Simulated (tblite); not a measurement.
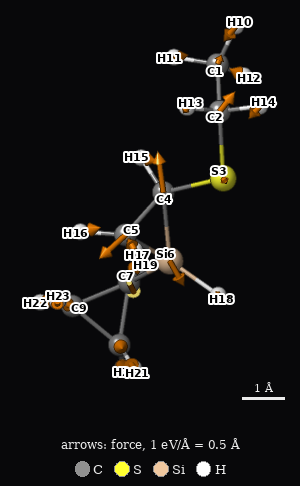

Starting geometry of C₇H₁₄SSi with the computed forces as orange arrows. The picture is a ball-and-stick view, seen from a free direction.

Method: tblite 0.8.0, GFN2-xTB geometry optimisation, gas phase. 

Question: What follows when this structure is relaxed?

Answer: It isn't relaxed: the largest force vector, on a C atom, is 2.10 eV/Å. The final displacements have little in common with the starting forces (cosine between the two patterns 0.16). The largest move after the best rigid fit is that of an H atom, 0.96 Å. By element the largest moves are H 0.96 Å, S 0.63 Å, C 0.45 Å, Si 0.33 Å. Near-neighbour distances that change, for instance: C–Si 1.837 → 1.890 Å, C–H 1.127 → 1.083 Å, C–C 1.505 → 1.537 Å, C–S 1.823 → 1.792 Å. Among the angles between lasting bonds that change: C–S–C 112.8° → 100.7°, S–C–H 119.6° → 111.1°, S–C–Si 110.3° → 118.7°. Among other motions, torsion angles change about C–S by about 40°, C–Si by about 30°, C–C by about 20°. After 170 geometry steps the energy has fallen by 74.5 kJ/mol. Cost: 1.7 s on 1 thread of Arm Neoverse V1 (shared host).
